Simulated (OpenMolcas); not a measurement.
**triplet AlH: levels of theory compared**

Aim: a comparison of 4 runs (ROHF/pcseg-0, UPBE/pcseg-0, UPBE0/pcseg-0, ROMP2/pcseg-0) of triplet AlH. 

The results are computed with OpenMolcas 26.06.

## 1. The structure to begin with

AlH has 2 atoms, charge 0, and is taken as a triplet. As SMILES of the parent species, `[AlH]`. Geometry: a GFN2-xTB relaxation, a rough one for these elements and not checked as a minimum. That shape belongs to the parent species and isn't relaxed for this state.

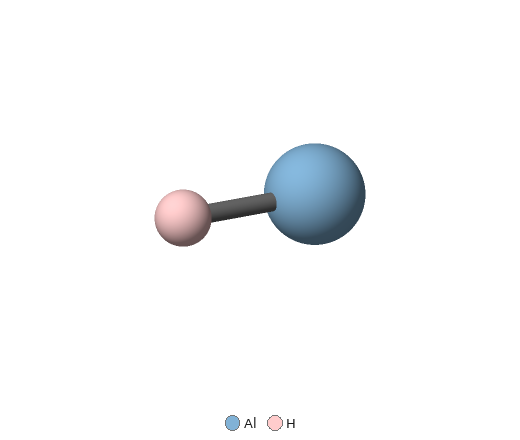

Viewed from a chosen angle; aluminium light blue, hydrogen pink.

## 2. The energy at ROHF/pcseg-0 (run 1)

File input.xyz:

```xyz
2

Al     0.000000     0.000000     0.000000
H      0.000000     0.000000     1.613470
```

File step1.inp:

```
&GATEWAY
BasLib
$CurrDir
Coord
input.xyz
Basis
pcseg-0
Group
NoSym
&SEWARD
&SCF
UHF
Spin
3
PrOrbitals
1 1
&RASSCF
FileOrb
$Project.UnaOrb
Spin
3
Nactel
2 0 0
Inactive
6
Ras2
2
OutOrbitals
Canonical
OrbListing
Nothing
```

The basis set pcseg-0 is read from a file made from the Basis Set Exchange's data (not shown).

On the command line:

```sh
$ export MOLCAS_MEM=1860
$ pymolcas step1.inp > step1.log
```

Output:

```text
--- Start Module: gateway ---
[...]
--- Stop Module: gateway /rc=_RC_ALL_IS_WELL_ ---
[...]
      Basis functions           15
[...]
--- Start Module: scf ---
[...]
       Convergence after  20 Iterations
[...]
::    Total SCF energy                               -242.1015728682
[...]
      Total spin, S                                     1.0011686103
[...]
--- Stop Module: scf /rc=_RC_ALL_IS_WELL_ ---
--- Start Module: rasscf ---
[...]
      Number of active orbitals                  2
[...]
      Spin quantum number                      1.0
[...]
      Active orbitals                            2
[...]
      Number of CSFs                             1
[...]
      Number of root(s) required                 1
[...]
      Convergence after  8 iterations
[...]
      printout of CI-coefficients larger than  0.05 for root  1
      energy=    -242.100958
      conf/sym  11     Coeff  Weight
             1  uu   1.00000 1.00000
      Natural orbitals and occupation numbers for root  1
      sym 1:   1.000000   1.000000
      ************************************************************************************************************************
      *                                                    Final results                                                     *
[...]
::    RASSCF root number  1 Total energy:   -242.10095800
[...]
      Total electronic charge=   14.000000
      Total            charge=   -0.000000
[...]
      Dipole Moment (debye):
      Origin of the operator (angstrom)=    0.0000    0.0000    0.0581
                   X=  3.5236E-16               Y=  1.4641E-15               Z= -1.2981E+00           Total=  1.2981E+00
      Quadrupole Moment (debye*angstrom):
[...]
--- Stop Module: rasscf /rc=_RC_ALL_IS_WELL_ ---
[...]
```

Wall time 2.5 s (1 thread of Arm Neoverse V1, shared host); peak memory 0.37 GiB.

## 3. The energy at UPBE/pcseg-0 (run 2)

input.xyz is that of step 2.

File calc.input:

```
&GATEWAY
  BasLib = $CurrDir
  Coord = input.xyz
  Basis = pcseg-0
  Group = NoSym

&SEWARD
  GridInput
  Grid=UltraFine
  End of Grid

&SCF
  UHF
  Spin = 3
  KSDFT = PBE
  Thresholds = 1e-10 1e-07 1e-07 1e-05
  PrOrbitals = 1 1
```

The basis set pcseg-0 is read from a file made from the Basis Set Exchange's data (not shown).

On the command line:

```sh
$ export MOLCAS_MEM=1860
$ pymolcas calc.input > calc.log
```

Output:

```text
--- Start Module: gateway ---
[...]
--- Stop Module: gateway /rc=_RC_ALL_IS_WELL_ ---
--- Start Module: seward ---
[...]
      Basis functions           15
--- Stop Module: seward /rc=_RC_ALL_IS_WELL_ ---
--- Start Module: scf ---
[...]
       Convergence after  27 Iterations
[...]
::    Total KS-DFT energy                            -242.4917627462
[...]
      Total spin, S                                     1.0002498849
[...]
      Total electronic charge=   14.000000
      Total            charge=   -0.000000
[...]
      Dipole Moment (debye):
      Origin of the operator (angstrom)=    0.0000    0.0000    0.0581
                   X= -3.1288E-16               Y= -1.9855E-16               Z= -6.6336E-01           Total=  6.6336E-01
      Quadrupole Moment (debye*angstrom):
[...]
--- Stop Module: scf /rc=_RC_ALL_IS_WELL_ ---
[...]
```

Run time: 6.3 s. Hardware: 1 thread of Arm Neoverse V1, shared host; peak memory 0.37 GiB.

Run 3 isn't shown in full; the table further down has it.

## 4. A single-point energy at ROMP2/pcseg-0 (run 4)

input.xyz is that of step 3.

File calc.input:

```
* AlH ROMP2
>>> EXPORT MOLCAS_PRINT=2
&GATEWAY
BASLIB = $CurrDir
COORD = input.xyz
BASIS = pcseg-0
GROUP = NoSym
&SEWARD
&SCF
UHF
SPIN = 3
THRESHOLDS = 1e-10 1e-07 1e-07 1e-05
PRORBITALS = 1 1
&RASSCF
FILEORB = $Project.UnaOrb
SPIN = 3
NACTEL = 2 0 0
INACTIVE = 6
RAS2 = 2
OUTORBITALS = Canonical
ORBLISTING = Nothing
&CASPT2
IPEA = 0.0
FROZEN = 5
```

The basis set pcseg-0 is read from a file made from the Basis Set Exchange's data (not shown).

On the command line:

```sh
$ export MOLCAS_MEM=1860
$ pymolcas calc.input > calc.log
```

Output:

```text
--- Start Module: gateway ---
[...]
--- Stop Module: gateway /rc=_RC_ALL_IS_WELL_ ---
[...]
      Basis functions           15
[...]
       Convergence after  22 Iterations
[...]
::    Total SCF energy                               -242.1015728682
[...]
      Total spin, S                                     1.0011686139
[...]
--- Start Module: rasscf ---
[...]
      Number of active orbitals                  2
[...]
      Spin quantum number                      1.0
[...]
      Active orbitals                            2
[...]
      Number of CSFs                             1
[...]
      Number of root(s) required                 1
[...]
      Convergence after  8 iterations
[...]
      printout of CI-coefficients larger than  0.05 for root  1
      energy=    -242.100958
      conf/sym  11     Coeff  Weight
             1  uu   1.00000 1.00000
      Natural orbitals and occupation numbers for root  1
      sym 1:   1.000000   1.000000
      ************************************************************************************************************************
      *                                                    Final results                                                     *
[...]
::    RASSCF root number  1 Total energy:   -242.10095800
[...]
      Total electronic charge=   14.000000
      Total            charge=   -0.000000
[...]
      Dipole Moment (debye):
      Origin of the operator (angstrom)=    0.0000    0.0000    0.0581
                   X=  3.5236E-16               Y=  1.4641E-15               Z= -1.2981E+00           Total=  1.2981E+00
      Quadrupole Moment (debye*angstrom):
[...]
--- Stop Module: rasscf /rc=_RC_ALL_IS_WELL_ ---
--- Start Module: caspt2 ---
[...]
 ###    WARNING: User changed nr of frozen orbitals.                         ###
 ###############################################################################
[...]
      E2 (Variational):          -0.0194560031
      Total energy:            -242.1204139990
[...]
      Reference weight:           0.98650
[...]
::    CASPT2 Root  1     Total energy:   -242.12041400
[...]
--- Stop Module: caspt2 /rc=_RC_ALL_IS_WELL_ ---
[...]
```

It took 2.7 s on 1 thread of Arm Neoverse V1, shared host; peak memory 0.37 GiB.

## 5. The series

```
run          level  integration grid  SCF convergence threshold  energy (Eh)  dipole moment (D)  wall time
  1   ROHF/pcseg-0                 –                          –  -242.100958               1.30      2.5 s
  2   UPBE/pcseg-0         UltraFine                      1e-10  -242.491763               0.66      6.3 s
  3  UPBE0/pcseg-0         UltraFine                      1e-10  -242.508578               0.79       27 s
  4  ROMP2/pcseg-0                 –                      1e-10  -242.120414                  –      2.7 s
```

## 6. What came out

```
           quantity          value
run 4: total energy  -242.12041 Eh
```

Over runs 1, 2, 3 the dipole moment (its size) runs from 0.66 D (UPBE/pcseg-0) to 1.30 D (ROHF/pcseg-0). Totals of different functionals can't be ranked against each other. All runs together took 39 s, the longest 27 s.
